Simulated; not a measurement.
# Re/BeO/Re, plane by plane

A film of BeO between Re on both sides, with empty space beyond the electrodes. The atoms were relaxed with PBE.

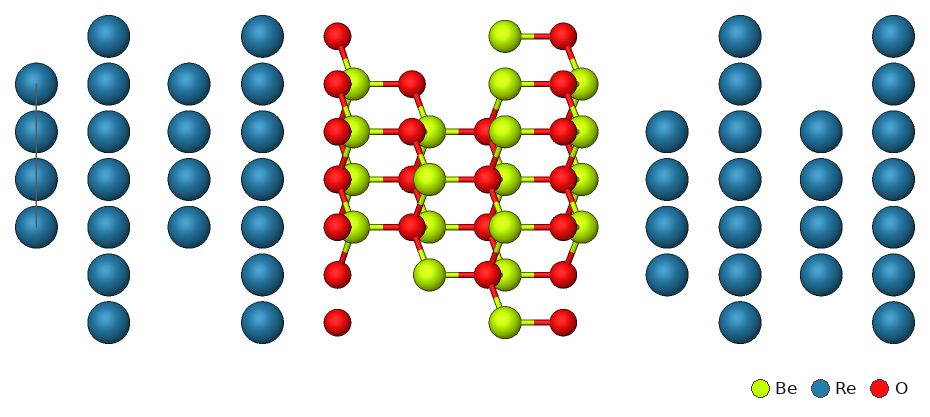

BeO has the zinc-blende structure here. Left to right the picture shows four planes of Re, eight planes that each hold Be or O, and four planes of Re. From its first to its last plane the BeO film measures 7.10 Å. Next to it the electrodes' nearest planes stand 2.18 Å away on the left and 2.47 Å on the right. To share one net in the plane, the materials are stretched (+) or compressed (−) along the interface: BeO by +2.5 %.

| plane | atoms | distance to the next (Å) |
| --- | --- | --- |
| 1 | 1 Re | 2.10 |
| 2 | 1 Re | 2.33 |
| 3 | 1 Re | 2.13 |
| 4 | 1 Re | 2.18 |
| 5 | 1 O | 0.47 |
| 6 | 1 Be | 1.70 |
| 7 | 1 O | 0.51 |
| 8 | 1 Be | 1.68 |
| 9 | 1 O | 0.51 |
| 10 | 1 Be | 1.69 |
| 11 | 1 O | 0.54 |
| 12 | 1 Be | 2.47 |
| 13 | 1 Re | 2.12 |
| 14 | 1 Re | 2.35 |
| 15 | 1 Re | 2.10 |
| 16 | 1 Re |  |

The run (relaxation of atoms, PBE, BeRe2O, 16 atoms, k-mesh 12×12×1, cutoff 420 eV) took 82 s on 4 threads of Arm Neoverse V1, shared host.
